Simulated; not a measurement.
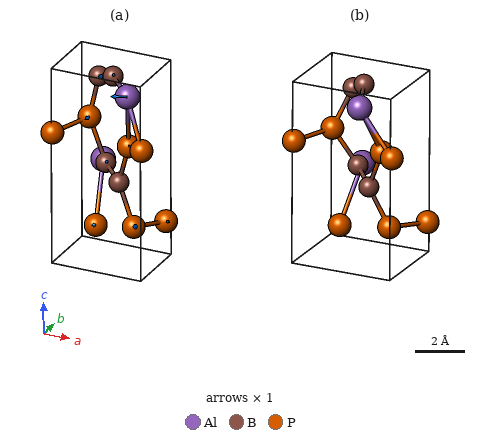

The structure of crystalline AlB2P3 (a generated structure, set up in P1) (coarse preliminary run) before (left) and after (right) a relaxation, at one scale. The blue arrows give the displacements (the part carried along by the change of the cell is left out), at their true length.

The picture is a ball-and-stick view of the cell of the calculation, seen slightly off an axis.

Method: DFT PBE, scalar-relativistic, plane waves, PAW. Settings: plane-wave cutoff 420 eV; k-point mesh 4 × 4 × 2; occupations gaussian; smearing width 0.1 eV; no spin polarisation; cell and atoms relaxed; force threshold 0.04 eV/Å; at most 70 steps.

Question: What changed between the two?

Answer: An Al atom moves most relative to the cell: 0.72 Å along [−2 −1 0]. Largest moves by element: Al 0.72 Å, P 0.29 Å, B 0.23 Å. The volume changes by +10.5 %, with a 4.678 → 4.962 Å (+6.1 %), b 4.773 → 5.144 Å (+7.8 %), c 8.361 → 7.792 Å (−6.8 %), α 90.5° → 90.0°, β 90.6° → 90.0°, γ 112.2° → 106.2°. Among the contacts that change: Al–B 2.607 → 3.903 Å, Al–P 2.941 → 3.567 Å, Al–B 2.680 → 2.254 Å, P–P 2.983 → 3.351 Å. Bond angles that change, for instance: P–Al–P 132.1° → 102.5°, B–P–B 148.5° → 120.0°, Al–P–P 108.4° → 90.2°. The space group (tolerance 0.01 Å) goes from P1 (No. 1) to P2_1 (No. 4). Over 10 accepted moves (13 points after the start) the energy falls by 133 meV per atom. Largest force component: 2.4 eV/Å at the start, 0.021 eV/Å at the end. The pressure goes from 5.36 to 0.07 GPa. The line search rejected the trial step at point 5 of the run, counted from 0. At 2 points the geometry stayed and the basis and grid were re-selected for the new cell (energy shift of 3.6 meV per atom at most each time). Cost: 5.9 min on 1 thread of Intel(R) Xeon(R) Processor @ 2.50GHz (Skylake/Cascade Lake) (shared host), peak memory 0.45 GiB.

Limits of the set-up: the k-point mesh may be coarse for a cell with partly filled bands.
